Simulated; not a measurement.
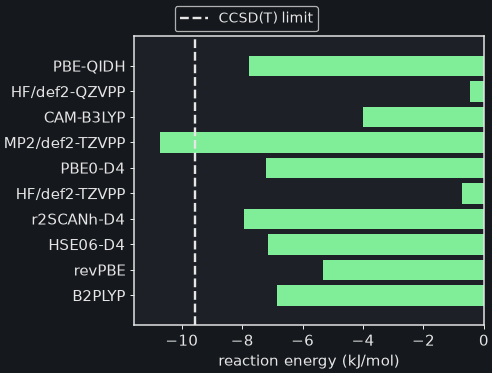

Electronic reaction energy of C₂H₇BFN (BNC(C)F) + CH₇NSi (CN[SiH3]) → CH₈BNSi (BN(C)[SiH3]) + C₂H₆FN (CC(N)F) (SMILES in brackets) at several levels (functionals in def2-TZVPP unless a basis is named), isolated molecules at PBE0-D4 triple-zeta geometries, minima by their frequencies, no zero-point or thermal terms. The line is frozen-core CCSD(T) at the basis limit (MP2 extrapolated from triple and quadruple zeta, plus CCSD(T) less MP2 in a smaller set). PBE-QIDH and B2PLYP hold a correlation term that converges slowly with the basis, so part of the distance to the limit is basis error. No dispersion term is added to PBE-QIDH, CAM-B3LYP, revPBE and B2PLYP. The distance of MP2/def2-TZVPP to the limit includes basis error.

Q: What range do the values span, the line included?

A: From −10.7 kJ/mol (MP2/def2-TZVPP) to −0.5 kJ/mol (HF/def2-QZVPP).

Q: Give the values.

A:
```
         level  kJ/mol  less CCSD(T) limit
      PBE-QIDH    −7.8                 1.8
 HF/def2-QZVPP    −0.5                 9.1
     CAM-B3LYP    −4.0                 5.5
MP2/def2-TZVPP   −10.7                −1.2
       PBE0-D4    −7.2                 2.3
 HF/def2-TZVPP    −0.7                 8.8
    r2SCANh-D4    −7.9                 1.6
      HSE06-D4    −7.1                 2.4
        revPBE    −5.3                 4.2
        B2PLYP    −6.8                 2.7
 CCSD(T) limit    −9.6                 0.0
```

Known limits of this run: one conformer of each flexible molecule.
